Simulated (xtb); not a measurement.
**Geometry relaxation, with input and output: Al3H9 (charge +1) (part 1 of 4)**

System: Al3H9, charge +1, multiplicity 2.
Method: GFN0-xTB (xtb 6.7.1).

The geometry comes from this level: GFN2-xTB.

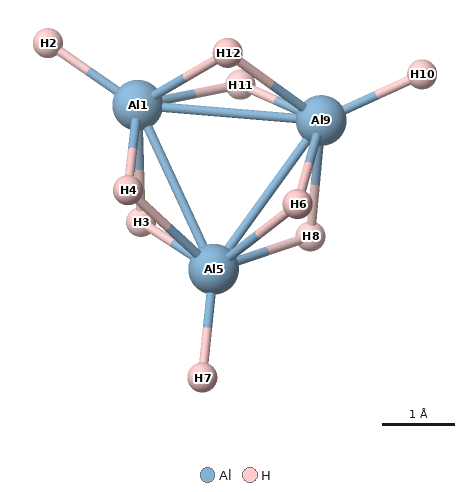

Figure 1. The structure as given in the input (ball-and-stick view, seen at a tilt; atoms are numbered from 1 in the order of the input). Sticks mark near contacts.

Input file (struc.tmol):
```
$coord
     -1.323526383165      1.843975855149     -1.663223551328  al
     -2.706144502248      3.756473179576     -3.387277386608  h
     -1.677018552038      2.340312421782      1.735562267379  h
      1.858111006561      2.740310750581     -0.652144485608  h
      1.426062922688      0.904706382165      2.245656040199  al
      2.988280612654     -1.506810919993      0.335407489860  h
      2.902241382200      1.852819773412      4.583114975532  h
     -0.532846075361     -1.897795255178      2.732355003596  h
     -0.102385361432     -2.749192463367     -0.585890687679  al
     -0.202748715911     -5.606382774756     -1.193928965539  h
     -3.079705562564     -1.034417183359     -0.883352476956  h
      0.449660331355     -0.643999766011     -3.266297120109  h
$end
```

Machine: 1 thread of Intel Xeon (Emerald Rapids), 192 GiB of memory available, shared host.

Command:
```bash
xtb struc.tmol --gfn0 --pop -o vtight --chrg 1 -u 1 > xtb.out
```

Log:
```
* xtb version 6.7.1
   ID    Z sym.   atoms
    1   13 al     1, 5, 9
    2    1 h      2-4, 6-8, 10-12

           -------------------------------------------------
          |                Calculation Setup                |
           -------------------------------------------------

          program call               : xtb struc.tmol --gfn0 --pop -o vtight --chrg 1 -u 1
          coordinate file            : struc.tmol
          omp threads                :                     1

molecular fragmentation (1/2 indicates fragments):
111111111112
# atoms in fragment 1/2:    11     1
 fragment masses (1/2) :       89.01        1.01
CMA distance (Bohr)    :   3.396
constraining FC (au)   :  0.0500
########################################################################
[WARNING] Please study the warnings concerning your input carefully
-1- prog_main_parseArguments: The use of '--gfn0' is discouraged, please use '--gfn 0' next time
########################################################################

           -------------------------------------------------
          |                 G F N 0 - x T B                 |
           -------------------------------------------------

      * Hamiltonian:
        H0-scaling (s, p, d)           2.000000    2.486800    2.270000
        zeta-weighting                 1.000000
      * Dispersion:
        s8                             2.850000
        a1                             0.800000
        a2                             4.600000
        s9                             0.000000
      * Repulsion:
        kExp                           1.500000
        rExp                           1.000000
      * Coulomb:
        alpha                          0.000000
        third order                    atomic
        anisotropic                    false
      * Polar bond correction:
        rad-shift                      0.053700
        strength                      -0.012900
        en-exp                         3.484700
        en-scale                       0.509700

          ...................................................
          :                      SETUP                      :
          :.................................................:
          :  # basis functions                  48          :
          :  # atomic orbitals                  45          :
          :  # shells                           27          :
          :  # electrons                        17          :
          :  electronic temp.          300.0000000     K    :
          :  accuracy                    1.0000000          :
          :  -> integral cutoff          0.2500000E+02      :
          :  -> integral neglect         0.1000000E-07      :
          ...................................................
  Checking positiv definite overlap ...  done.

         #    Occupation            Energy/Eh            Energy/eV
      -------------------------------------------------------------
         1        2.0000           -0.5782549             -15.7351
       ...           ...                  ...                  ...
         3        2.0000           -0.5504380             -14.9782
         4        2.0000           -0.5503672             -14.9763
         5        2.0000           -0.5194315             -14.1345
         6        2.0000           -0.5193656             -14.1327
         7        2.0000           -0.4999099             -13.6032
         8        1.5261           -0.4635353             -12.6134
         9        1.4739           -0.4633371             -12.6080 (HOMO)
        10                         -0.2276284              -6.1941 (LUMO)
        11                         -0.2273725              -6.1871
        12                         -0.2101389              -5.7182
        13                         -0.1628524              -4.4314
        14                         -0.1628006              -4.4300
       ...                                ...                  ...
        45                          4.1244507             112.2320
      -------------------------------------------------------------
                  HL-Gap            0.2357088 Eh            6.4140 eV
             Fermi-level            0.0000000 Eh            0.0000 eV

 EHT (total)                   0 d,  0 h,  0 min,  0.004 sec
 EHT setup                      ...        0 min,  0.000 sec (  1.881%)
 Coordination number            ...        0 min,  0.000 sec (  0.905%)
 EEQ model density              ...        0 min,  0.000 sec (  0.838%)
 D4 Dispersion                  ...        0 min,  0.000 sec (  3.297%)
 Integral evaluation            ...        0 min,  0.001 sec ( 31.095%)
 Cholesky factorization         ...        0 min,  0.000 sec (  1.016%)
 Zeroth order Hamiltonian       ...        0 min,  0.000 sec (  9.214%)
 Gradient calculation           ...        0 min,  0.002 sec ( 48.606%)

         :::::::::::::::::::::::::::::::::::::::::::::::::::::
         ::                     SUMMARY                     ::
         :::::::::::::::::::::::::::::::::::::::::::::::::::::
         :: total energy              -7.632670663905 Eh    ::
         :: gradient norm              0.039673881532 Eh/a0 ::
         :: HOMO-LUMO gap              6.413961815748 eV    ::
         ::.................................................::
         :: H0 energy                 -8.960717749297 Eh    ::
         :: repulsion energy           0.035230334646 Eh    ::
         :: electrostat energy         1.295122688660 Eh    ::
         :: -> Gsolv                   0.000000000000 Eh    ::
         ::    -> Gsasa                0.000000000000 Eh    ::
         ::    -> Gshift               0.000000000000 Eh    ::
         :: dispersion energy         -0.002305937915 Eh    ::
         :: short-range corr.          0.000000000000 Eh    ::
         :: add. restraining           0.000000000000 Eh    ::
         :: total charge               1.000000000000 e     ::
         :::::::::::::::::::::::::::::::::::::::::::::::::::::

      -----------------------------------------------------------
     |                   =====================                   |
     |                        A N C O P T                        |
     |                   =====================                   |
     |               Approximate Normal Coordinate               |
     |                Rational Function Optimizer                |
      -----------------------------------------------------------
      -----------------------------------------------------------
     |                   =====================                   |
     |                        A N C O P T                        |
     |                   =====================                   |
     |               Approximate Normal Coordinate               |
     |                Rational Function Optimizer                |
      -----------------------------------------------------------

          ...................................................
          :                      SETUP                      :
          :.................................................:
          :   optimization level         verytight          :
          :   max. optcycles                   240          :
          :   ANC micro-cycles                  20          :
          :   degrees of freedom                30          :
          :.................................................:
          :   RF solver                   davidson          :
          :   write xtbopt.log                true          :
          :   linear?                        false          :
          :   energy convergence         0.1000000E-06 Eh   :
          :   grad. convergence          0.2000000E-03 Eh/α :
          :   maxmium RF displ.          1.0000000          :
          :   Hlow (freq-cutoff)         0.1000000E-01      :
          :   Hmax (freq-cutoff)         5.0000000          :
          :   S6 in model hess.         20.0000000          :
          ...................................................

generating ANC from exact Hessian ...
Using Lindh-Hessian (1995)
 Shifting diagonal of input Hessian by    8.7593337677085107E-003
 Lowest  eigenvalues of input Hessian
    0.000000    0.000000    0.000000    0.000000    0.000000    0.000000
    0.010000    0.010002    0.010116    0.010119    0.010513    0.011647
    0.012209    0.012340    0.012352    0.012989    0.013006    0.014092
 Highest eigenvalues
    0.136309    0.145307    0.145833    0.385018    0.385127    0.407709

........................................................................
.............................. CYCLE    1 ..............................
........................................................................
     Diagonalization            ...        0 min,  0.000 sec
 * total energy  :    -7.6326707 Eh     change        0.0000000E+00 Eh
   gradient norm :     0.0396739 Eh/α   predicted     0.0000000E+00 (   0.00%)
   displ. norm   :     0.5942051 α      lambda       -0.2068268E-01
   maximum displ.:     0.4598723 α      in ANC's #7, #21, #8, ...

........................................................................
.............................. CYCLE    2 ..............................
........................................................................
     Diagonalization            ...        0 min,  0.000 sec
 * total energy  :    -7.6432357 Eh     change       -0.1056504E-01 Eh
   gradient norm :     0.0146346 Eh/α   predicted    -0.1399265E-01 (  32.44%)
   displ. norm   :     0.4140616 α      lambda       -0.5118005E-02
   maximum displ.:     0.2898563 α      in ANC's #7, #21, #13, ...

........................................................................
.............................. CYCLE    3 ..............................
........................................................................
     Diagonalization            ...        0 min,  0.000 sec
 * total energy  :    -7.6453634 Eh     change       -0.2127665E-02 Eh
   gradient norm :     0.0226524 Eh/α   predicted    -0.2997738E-02 (  40.89%)
   displ. norm   :     0.3743631 α      lambda       -0.4781860E-02
   maximum displ.:     0.3195872 α      in ANC's #13, #20, #19, ...

........................................................................
.............................. CYCLE    4 ..............................
........................................................................
     Diagonalization            ...        0 min,  0.000 sec
 * total energy  :    -7.6470136 Eh     change       -0.1650216E-02 Eh
   gradient norm :     0.0184707 Eh/α   predicted    -0.2726012E-02 (  65.19%)
   displ. norm   :     0.3283704 α      lambda       -0.5297509E-02
   maximum displ.:     0.1920417 α      in ANC's #21, #7, #14, ...

........................................................................
.............................. CYCLE    5 ..............................
........................................................................
     Diagonalization            ...        0 min,  0.000 sec
 * total energy  :    -7.6487367 Eh     change       -0.1723123E-02 Eh
   gradient norm :     0.0149196 Eh/α   predicted    -0.2934363E-02 (  70.29%)
   displ. norm   :     0.2631514 α      lambda       -0.1942235E-02
   maximum displ.:     0.1536829 α      in ANC's #8, #15, #2, ...

........................................................................
.............................. CYCLE    6 ..............................
........................................................................
     Diagonalization            ...        0 min,  0.000 sec
 * total energy  :    -7.6487255 Eh     change        0.1119347E-04 Eh
   gradient norm :     0.0093274 Eh/α   predicted    -0.1038365E-02 (*******%)
   displ. norm   :     0.1773992 α      lambda       -0.1434265E-02
   maximum displ.:     0.0828070 α      in ANC's #2, #8, #9, ...

........................................................................
.............................. CYCLE    7 ..............................
........................................................................
     Diagonalization            ...        0 min,  0.000 sec
 * total energy  :    -7.6493707 Eh     change       -0.6451675E-03 Eh
   gradient norm :     0.0047396 Eh/α   predicted    -0.7397029E-03 (  14.65%)
   displ. norm   :     0.1150051 α      lambda       -0.3508078E-03
   maximum displ.:     0.0877199 α      in ANC's #15, #2, #9, ...

........................................................................
.............................. CYCLE    8 ..............................
........................................................................
     Diagonalization            ...        0 min,  0.000 sec
 * total energy  :    -7.6492682 Eh     change        0.1025102E-03 Eh
   gradient norm :     0.0068798 Eh/α   predicted    -0.1777234E-03 (-273.37%)
   displ. norm   :     0.0706244 α      lambda       -0.3807584E-03
   maximum displ.:     0.0577472 α      in ANC's #15, #2, #14, ...
```

Timing: the xtb run behind this (12 atoms in its input) took 0.11 s of wall time on one thread of Intel Xeon Platinum 8559C (Emerald Rapids). The machine was shared with other jobs.
